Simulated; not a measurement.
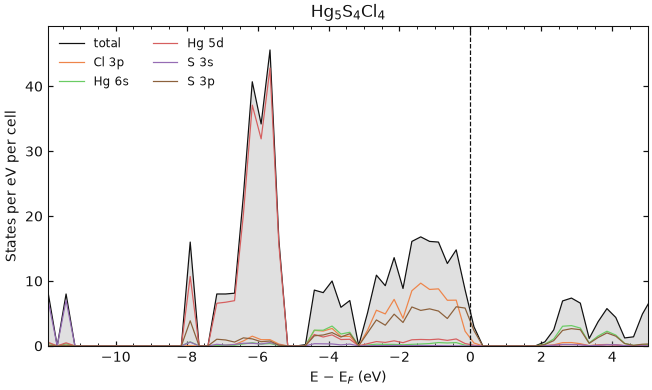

Density of states. Energies are counted from the Fermi level. The partial curves are projected on Löwdin-orthogonalised atomic shells.

The input:

```
crystal:
  lattice:
    - [-4.460131, 4.53221, 4.513189]
    - [4.37541, -4.420543, 4.316802]
    - [4.434603, 4.395015, -4.401523]
  atoms:
    - { symbol: Cl, position: [0.02705, 0.042841, 0.059019] }
    - { symbol: Cl, position: [0.495525, 0.981497, 0.456969] }
    - { symbol: Cl, position: [0.456266, 0.523267, 0.992206] }
    - { symbol: Cl, position: [0.024501, 0.4927, 0.523737] }
    - { symbol: S, position: [0.514669, 0.524227, 0.535577] }
    - { symbol: S, position: [0.489076, 0.012038, 0.961056] }
    - { symbol: S, position: [0.951853, 0.510717, 0.983499] }
    - { symbol: S, position: [0.016053, 0.957136, 0.4862] }
    - { symbol: Hg, position: [0.254166, 0.550378, 0.323509] }
    - { symbol: Hg, position: [0.303784, 0.257449, 0.526234] }
    - { symbol: Hg, position: [0.191122, 0.763008, 0.943123] }
    - { symbol: Hg, position: [0.568195, 0.308231, 0.273493] }
    - { symbol: Hg, position: [0.941871, 0.186377, 0.748775] }
kpoints:
  mp_grid: { grid: [3, 3, 3], shift: [0.0, 0.5, 0.5] }
magnetization:
  spin_polarized: false
scf:
  occupations: { method: fermi_dirac }
  lower_state_search: "off"
  max_iter: 200
hamiltonian:
  pseudopotentials: { kind: paw }
  xc: pbe
total_charge: -1
basis:
  ecutwfc: 420
  fft_grid_basis: typed
output:
  forces: true
  stress: true
  eigenvalues: true
  populations: true
  elf: true
  write_potential: true
  volumetric_format: npy
  dos:
    e_range: [-12, 8]
    de: 0.05
    projected: { site_lists: { Cl: [Cl], Hg: [Hg], S: [S] } }
checkpoint:
  read: saved_state
```

**Metal or insulator, and how many states lie at the Fermi level?**

It is a metal. The density of states at the Fermi level isn't well fixed here: it changes fast, and within 0.3 eV it runs from 0.59 to 12 per eV and cell.

**Where is the centre of the Hg 5d band?**

Over the range shown, the centre of the Hg 5d weight lies 5.8 eV below the Fermi level, and the shell is essentially full.

**Where is the tallest peak in the window, and which states make it?**

The tallest peak in the window is at −5.7 eV; by projected weight it is Hg 5d almost alone.

The electron count is odd and the run has no spin polarisation, so a magnetic state may lie lower. The atoms aren't at rest in this cell (largest force 6.8 eV/Å), so the relaxed material can differ. The cell carries a charge of -1 e on a uniform background. Spin-orbit coupling is left out, which matters for Hg.

Timing: the run behind this (13 atoms in its input) needed 65 s of wall time on 2 threads (processor not recorded). The program was a development build.
